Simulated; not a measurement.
```sh
dft run in.yaml --threads 2 --pin off --events-out ev --progress --plain --max-ram 4352MiB
```

```yaml
crystal:
  periodic: [false, false, false]
  atoms:
    - {symbol: N, position_ang: [-0.229973, -0.654575, -0.143547]}
    - {symbol: Te, position_ang: [0.416993, 1.095497, 0.651343]}
    - {symbol: H, position_ang: [-1.145824, -0.880052, 0.221929]}
    - {symbol: H, position_ang: [0.409100, -1.399713, 0.100480]}
    - {symbol: H, position_ang: [0.549705, 1.838844, -0.830206]}
basis:
  gaussian: {orbitals: def2-TZVPP}
correlation: {method: ccsd_t}
```

Work out the structure from the coordinates.

It has 5 atoms: 3 hydrogen, 1 nitrogen and 1 tellurium (H3NTe). The point group is Cs. Coordination: 1 N trigonal pyramidal; 1 Te bent.

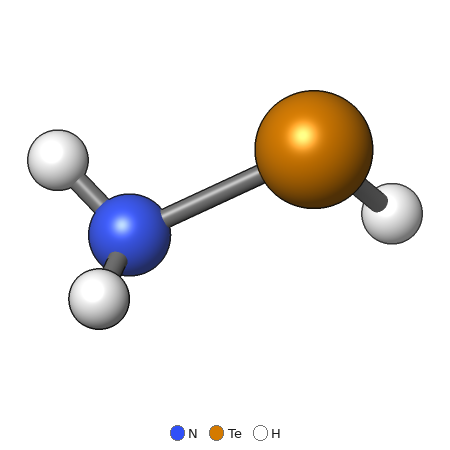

Time and hardware: the CCSD(T)/def2-TZVPP run behind this (5 atoms in its input) took 6.5 s on 2 threads of Arm Neoverse V1. The host was shared, and the program was a development build.
